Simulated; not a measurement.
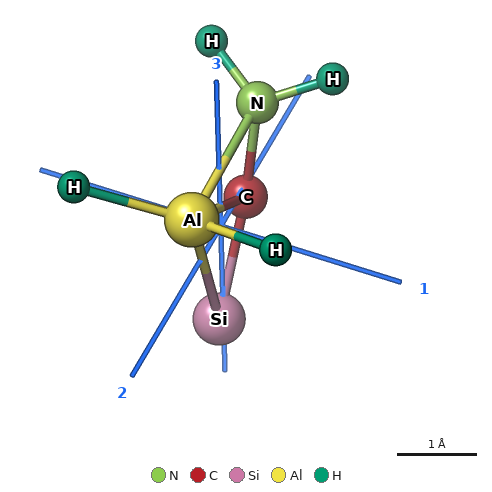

The three principal axes of inertia are drawn and numbered. Depth is shown by fading: the farther an atom, the more it takes the colour of the background. The geometry was computed by an optimisation with PBE0-D4/def2-TZVP. No frequency run is at hand to confirm it as a minimum. Masses are those of the most abundant isotopes; constants are for the rigid equilibrium geometry.

Question: Which line is the a axis (least moment of inertia), which b and which c?

Answer: a is line 3, b is line 2, c is line 1; the moments are 63.0, 131, 183 u Å².

Question: Classify the rotor and give the rotational constants (cm⁻¹).

Answer: An asymmetric top (Cs): A = 0.268, B = 0.129, C = 0.0921 cm⁻¹. Ray's parameter κ is −0.58, nearer the prolate limit.

The PBE0-D4/def2-TZVP run behind this (8 atoms in its input) needed 15 s (wall time) on 2 threads of AMD EPYC 9R45. The host was shared, and the program was a development build.
